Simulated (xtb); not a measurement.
# Run report: C4H6AgO2S4, frequency calculation (part 2 of 2)

C4H6AgO2S4 (Ag(S2COMe)2), multiplicity 2; GFN2-xTB (xtb 6.7.1). The geometry was optimised with GFN2-xTB.

Geometry of the input (Å):
```
Ag 0.0136  -0.0168  -1.3074
S  2.4958  0.6284  -1.2759
C  1.9530  2.0572  -0.5565
O  2.8615  2.8382  -0.0348
C  2.4482  4.0305  0.6129
S  0.3055  2.4437  -0.5530
H  3.3546  4.4851  1.0050
H  1.9569  4.7011  -0.0956
H  1.7521  3.8016  1.4237
S  -2.4677  -0.6656  -1.3220
C  -1.9412  -2.0729  -0.5499
O  -2.8612  -2.8409  -0.0290
C  -2.4619  -4.0130  0.6627
S  -0.2939  -2.4564  -0.4954
H  -3.3772  -4.4609  1.0416
H  -1.9482  -4.7007  -0.0127
H  -1.7899  -3.7587  1.4861
```

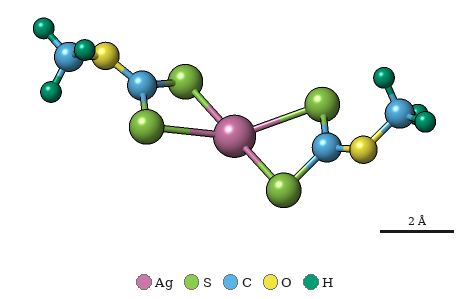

The structure as given in the input (ball-and-stick view, seen at a tilt). Sticks mark near contacts.

What the program printed, continued:
```
 ---------------------------------------------------------------------------
     1  47 ag   1.921 --     2 s    0.454    10 s    0.454    14 s    0.450
                             6 s    0.450
     2  16 s    2.261 --     3 c    1.311     1 ag   0.454     6 s    0.212
                            10 s    0.112
     3   6 c    3.931 --     2 s    1.311     6 s    1.308     4 o    1.238
     4   8 o    2.407 --     3 c    1.238     5 c    0.943     6 s    0.108
     5   6 c    3.907 --     7 h    0.976     9 h    0.970     8 h    0.970
                             4 o    0.943
     6  16 s    2.248 --     3 c    1.308     1 ag   0.450     2 s    0.212
                             4 o    0.108
     7   1 h    0.991 --     5 c    0.976
     8   1 h    0.994 --     5 c    0.970
     9   1 h    0.994 --     5 c    0.970
    10  16 s    2.260 --    11 c    1.311     1 ag   0.454    14 s    0.212
                             2 s    0.112
    11   6 c    3.931 --    10 s    1.311    14 s    1.308    12 o    1.238
    12   8 o    2.407 --    11 c    1.238    13 c    0.943    14 s    0.108
    13   6 c    3.907 --    15 h    0.976    17 h    0.970    16 h    0.970
                            12 o    0.943
    14  16 s    2.249 --    11 c    1.308     1 ag   0.450    10 s    0.212
                            12 o    0.108
    15   1 h    0.991 --    13 c    0.976
    16   1 h    0.994 --    13 c    0.970
    17   1 h    0.994 --    13 c    0.970
 ---------------------------------------------------------------------------

Topologies differ in total number of bonds
Writing topology from bond orders to xtbtopo.mol

molecular dipole:
                 x           y           z       tot (Debye)
 q only:       -0.012       0.016       1.134
   full:       -0.013       0.016       1.154       2.933
molecular quadrupole (traceless):
                xx          xy          yy          xz          yz          zz
 q only:      -13.225      18.544      20.846      -0.332      -0.175      -7.621
  q+dip:      -14.581      20.660      18.578      -0.426      -0.069      -3.996
   full:      -14.918      21.587      19.594      -0.433      -0.081      -4.676

           -------------------------------------------------
          |               Frequency Printout                |
           -------------------------------------------------
 projected vibrational frequencies (cm⁻¹)
eigval :       -0.00    -0.00    -0.00     0.00     0.00     0.00
eigval :       10.60    25.72    33.03    45.66    70.22   107.30
eigval :      113.44   135.88   137.50   144.91   159.70   165.27
eigval :      167.59   236.93   244.58   318.18   322.74   447.73
eigval :      448.62   488.77   489.07   629.54   632.62   979.18
eigval :      990.34  1009.65  1012.76  1107.74  1107.81  1141.18
eigval :     1142.47  1262.96  1277.77  1392.54  1392.78  1435.08
eigval :     1435.11  1447.73  1448.16  2970.90  2971.11  2983.29
eigval :     2983.54  3047.27  3047.39
 reduced masses (amu)
   1: 35.79   2: 28.32   3: 41.50   4: 53.76   5: 40.09   6: 27.94   7: 34.97   8: 30.20
   9: 38.65  10: 32.98  11: 57.23  12: 25.85  13: 26.78  14: 10.58  15:  5.15  16: 47.96
  17: 39.71  18: 12.53  19: 41.27  20: 20.32  21: 23.77  22: 29.58  23: 27.48  24: 20.12
  25: 20.02  26: 13.40  27: 13.43  28: 23.06  29: 23.08  30: 14.22  31: 14.24  32: 12.00
  33: 11.88  34:  3.74  35:  3.74  36:  6.36  37:  6.44  38: 13.06  39: 12.93  40:  2.96
  41:  3.07  42:  1.51  43:  1.51  44:  1.57  45:  1.58  46:  1.92  47:  1.92  48:  1.45
  49:  1.44  50:  1.77  51:  1.77
 IR intensities (km·mol⁻¹)
   1:  0.01   2:  1.00   3:  0.12   4:  0.12   5:  1.40   6:  0.02   7:  1.55   8:  0.06
   9:  1.38  10:  0.55  11: 12.61  12:  0.35  13:  0.06  14:  1.37  15:  1.12  16:  4.23
  17:  5.94  18:  0.15  19:  6.87  20:  1.02  21:  9.86  22: 93.30  23:  3.12  24:  0.44
  25:  1.63  26: 11.57  27: 21.31  28:  1.36  29:  0.16  30:104.73  31:  7.62  32:120.51
  33:  5.66  34:  3.33  35:  1.86  36: 42.25  37:  7.11  38:******  39:118.69  40: 67.24
  41: 22.13  42: 31.23  43: 11.92  44: 65.14  45:  2.95  46:  4.32  47:  5.39  48:  0.68
  49:  9.52  50: 23.79  51: 19.26
 Raman intensities (Ä⁴*amu⁻¹)
   1:  0.00   2:  0.00   3:  0.00   4:  0.00   5:  0.00   6:  0.00   7:  0.00   8:  0.00
Molecule has the following symmetry elements: (C2)
It seems to be the C2 point group
   9:  0.00  10:  0.00  11:  0.00  12:  0.00  13:  0.00  14:  0.00  15:  0.00  16:  0.00
  17:  0.00  18:  0.00  19:  0.00  20:  0.00  21:  0.00  22:  0.00  23:  0.00  24:  0.00
  25:  0.00  26:  0.00  27:  0.00  28:  0.00  29:  0.00  30:  0.00  31:  0.00  32:  0.00
  33:  0.00  34:  0.00  35:  0.00  36:  0.00  37:  0.00  38:  0.00  39:  0.00  40:  0.00
  41:  0.00  42:  0.00  43:  0.00  44:  0.00  45:  0.00  46:  0.00  47:  0.00  48:  0.00
  49:  0.00  50:  0.00  51:  0.00
 output can be read by thermo (or use thermo option).
 writing <g98.out> molden fake output.
 recommended (thermochemical) frequency scaling factor: 1.0
           -------------------------------------------------
          |             Thermodynamic Functions             |
           -------------------------------------------------

c2  symmetry found (for desy threshold:  0.10E+00) used in thermo

          ...................................................
          :                      SETUP                      :
          :.................................................:
          :  # frequencies                          45      :
          :  # imaginary freq.                       0      :
          :  linear?                             false      :
          :  only rotor calc.                    false      :
          :  symmetry                               c2      :
          :  rotational number                       2      :
          :  scaling factor                  1.0000000      :
          :  rotor cutoff                   50.0000000 cm⁻¹ :
          :  imag. cutoff                  -20.0000000 cm⁻¹ :
          :.................................................:

    mode    ω/cm⁻¹     T·S(HO)/kcal·mol⁻¹    T·S(FR)/kcal·mol⁻¹   T·S(vib)
   ------------------------------------------------------------------------
       1     10.60    -2.35406 (  0.20%)    -1.51581 ( 99.80%)    -1.51750
       2     25.72    -1.82917 (  6.54%)    -1.25339 ( 93.46%)    -1.29105
       3     33.03    -1.68107 ( 16.00%)    -1.17924 ( 84.00%)    -1.25955
       4     45.66    -1.48982 ( 41.03%)    -1.08336 ( 58.97%)    -1.25011
       5     70.22    -1.23649 ( 79.55%)    -0.95591 ( 20.45%)    -1.17911
       6    107.30    -0.98900 ( 95.50%)    -0.83030 (  4.50%)    -0.98185
       7    113.44    -0.95679 ( 96.36%)    -0.81381 (  3.64%)    -0.95159
       8    135.88    -0.85303 ( 98.20%)    -0.76036 (  1.80%)    -0.85136
       9    137.50    -0.84627 ( 98.28%)    -0.75685 (  1.72%)    -0.84473
      10    144.91    -0.81634 ( 98.60%)    -0.74130 (  1.40%)    -0.81529
      11    159.70    -0.76129 ( 99.05%)    -0.71252 (  0.95%)    -0.76083
      12    165.27    -0.74197 ( 99.17%)    -0.70235 (  0.83%)    -0.74164
      13    167.59    -0.73416 ( 99.21%)    -0.69823 (  0.79%)    -0.73387
      14    236.93    -0.54437 ( 99.80%)    -0.59566 (  0.20%)    -0.54447
      15    244.58    -0.52753 ( 99.83%)    -0.58625 (  0.17%)    -0.52763
   ------------------------------------------------------------------------

   temp. (K)  partition function   enthalpy   heat capacity  entropy
                                   cal/mol     cal/K/mol   cal/K/mol   J/K/mol
 298.15  VIB  0.391E+08             8136.254     39.014     54.952
         ROT  0.167E+07              888.752      2.981     31.453
         INT  0.652E+14             9025.006     41.995     86.404
         TR   0.560E+28             1481.254      4.968     43.186
         TOT                       10506.2599    46.9629   129.5904   542.2062

       T/K    H(0)-H(T)+PV         H(T)/Eh          T*S/Eh         G(T)/Eh
   ------------------------------------------------------------------------
    298.15    0.167428E-01    0.115074E+00    0.615726E-01    0.535013E-01
   ------------------------------------------------------------------------

         :::::::::::::::::::::::::::::::::::::::::::::::::::::
         ::                  THERMODYNAMIC                  ::
         :::::::::::::::::::::::::::::::::::::::::::::::::::::
         :: total free energy         -36.619148676225 Eh   ::
         ::.................................................::
         :: total energy              -36.672650004774 Eh   ::
         :: zero point energy           0.098331110450 Eh   ::
         :: G(RRHO) w/o ZPVE           -0.044829781901 Eh   ::
         :: G(RRHO) contrib.            0.053501328548 Eh   ::
         :::::::::::::::::::::::::::::::::::::::::::::::::::::

           -------------------------------------------------
          | TOTAL ENERGY              -36.672650004774 Eh   |
          | TOTAL ENTHALPY            -36.557576103437 Eh   |
          | TOTAL FREE ENERGY         -36.619148676225 Eh   |
          | GRADIENT NORM               0.000551344326 Eh/α |
          | HOMO-LUMO GAP               1.915185609144 eV   |
           -------------------------------------------------

------------------------------------------------------------------------
------------------------------------------------------------------------
 total:
 *  cpu-time:     0 d,  0 h,  0 min,  1.915 sec
 * ratio c/w:     0.999 speedup
 SCF:
 *  cpu-time:     0 d,  0 h,  0 min,  0.026 sec
 * ratio c/w:     1.000 speedup
 analytical hessian:
 *  cpu-time:     0 d,  0 h,  0 min,  1.877 sec
 * ratio c/w:     0.999 speedup
```

File vibspectrum:
```
$vibrational spectrum
#  mode     symmetry     wave number   IR intensity    selection rules
#                         cm**(-1)      (km*mol⁻¹)        IR
     1                      -0.00         0.00000          -
     2                      -0.00         0.00000          -
     3                      -0.00         0.00000          -
     4                       0.00         0.00000          -
     5                       0.00         0.00000          -
     6                       0.00         0.00000          -
     7        a             10.60         1.55006         YES
     8        a             25.72         0.06393         YES
     9        a             33.03         1.37711         YES
    10        a             45.66         0.54510         YES
    11        a             70.22        12.60699         YES
    12        a            107.30         0.34590         YES
    13        a            113.44         0.06026         YES
    14        a            135.88         1.36755         YES
    15        a            137.50         1.11510         YES
    16        a            144.91         4.22634         YES
    17        a            159.70         5.94005         YES
    18        a            165.27         0.14829         YES
    19        a            167.59         6.87063         YES
    20        a            236.93         1.01625         YES
    21        a            244.58         9.86389         YES
    22        a            318.18        93.29550         YES
    23        a            322.74         3.12499         YES
    24        a            447.73         0.43932         YES
    25        a            448.62         1.62809         YES
    26        a            488.77        11.56988         YES
    27        a            489.07        21.31255         YES
    28        a            629.54         1.36007         YES
    29        a            632.62         0.15523         YES
    30        a            979.18       104.73254         YES
    31        a            990.34         7.62356         YES
    32        a           1009.65       120.51056         YES
    33        a           1012.76         5.65742         YES
    34        a           1107.74         3.32898         YES
    35        a           1107.81         1.85913         YES
    36        a           1141.18        42.24710         YES
    37        a           1142.47         7.11465         YES
    38        a           1262.96      1190.33706         YES
    39        a           1277.77       118.69258         YES
    40        a           1392.54        67.23705         YES
    41        a           1392.78        22.13072         YES
    42        a           1435.08        31.22595         YES
    43        a           1435.11        11.92287         YES
    44        a           1447.73        65.13795         YES
    45        a           1448.16         2.94712         YES
    46        a           2970.90         4.32216         YES
    47        a           2971.11         5.38875         YES
    48        a           2983.29         0.67711         YES
    49        a           2983.54         9.51979         YES
    50        a           3047.27        23.79313         YES
    51        a           3047.39        19.26098         YES
$end
```

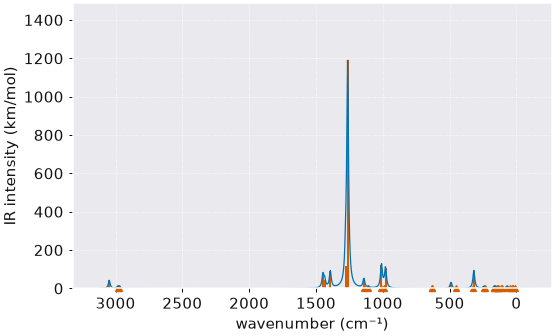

Harmonic infrared spectrum, unscaled: sticks (degenerate modes added up, dark ones marked on the axis) with a Lorentzian envelope of 16 cm⁻¹ full width, scaled to the tallest stick. 45 modes from 11 to 3047 cm⁻¹, none imaginary. The strongest line is at 1263 cm⁻¹ (1190 km/mol).

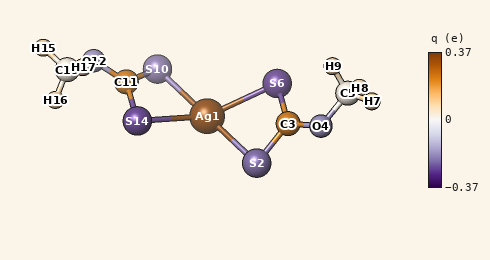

Mulliken charges, as the colour of each atom (ball-and-stick view, seen at an oblique angle; atoms are numbered from 1 in the order of the input). By element: Ag +0.35, S −0.27 to −0.24, C +0.02 to +0.25, O −0.19 and H +0.08 to +0.09 e.

Key numbers:

```csv
quantity,value
outcome,converged
electrons treated,69
total energy,−36.672650 hartree
dispersion energy,−0.020031 hartree
basis functions,80
zero-point energy,0.098331 hartree
dipole moment,2.93 D
"wavenumbers, lowest and highest",11 and 3047 cm⁻¹
hardware,"1 thread of Intel Xeon (Sapphire Rapids), 16 GiB of memory available, shared host"
wall time,2 s
peak memory,0.071 GiB
```

Notes:

Settings noted for this run: method = gfn2-xtb; task = frequencies; x = {"hess_step": 0.001}; geo = {"prev": "A"}. Also noted for this run: no spin polarisation: high-spin states lie too high.
